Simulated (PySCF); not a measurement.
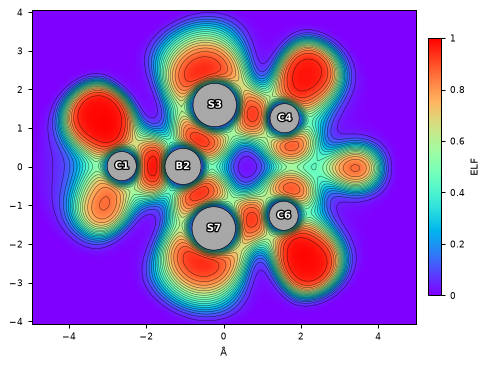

C4H9BS2. ELF on the plane of atoms C1, B2 and S7. Grey discs cover the atomic cores.

Geometry: GFN2-xTB.

Level of theory: PBE0/pcSseg-1, SCF density, gas phase, non-relativistic (PySCF).

Input file:

```
{"job": {"kind": "nmr", "xc": "PBE0", "basis": "pcSseg-1"}, "charge": 0, "multiplicity": 1}
C      2.745034     0.855294     0.377144
B      1.264289     0.339645     0.145854
S      0.596149    -0.785445     1.365328
C     -1.105536    -1.211405     0.810442
C     -1.808715    -0.094342     0.061538
C     -1.228379     0.132314    -1.322637
S      0.419853     0.947435    -1.311059
H      2.862243     1.900875     0.098172
H      3.072889     0.740564     1.408188
H      3.443920     0.292581    -0.242464
H     -1.029862    -2.110299     0.197287
H     -1.637386    -1.455833     1.729184
H     -2.861940    -0.369024    -0.048245
H     -1.760650     0.831132     0.640967
H     -1.858598     0.804346    -1.903738
H     -1.120909    -0.808894    -1.863083
```

Command:

```sh
OMP_NUM_THREADS=1 python probes_run.py task.json out
```

Q: What does the map show?

A: The plane passes through C, B and S nuclei.
C–B (1.58 Å): the ELF peaks at about 1 between the atoms; a covalent bond.
B–S (1.79 Å): the ELF peaks at about 0.95 between the atoms; a covalent bond.
C–S (1.84 Å): the ELF peaks at about 0.90 between the atoms; a covalent bond.
The ELF also peaks beside S7 and S3, away from the bonds: lone-pair regions.

The PBE0/pcSseg-1 NMR shielding run behind this (16 atoms in its input) took 60 s of wall time on one thread of Arm Neoverse N1, with a peak memory of 0.81 GiB. The host was shared with other jobs.
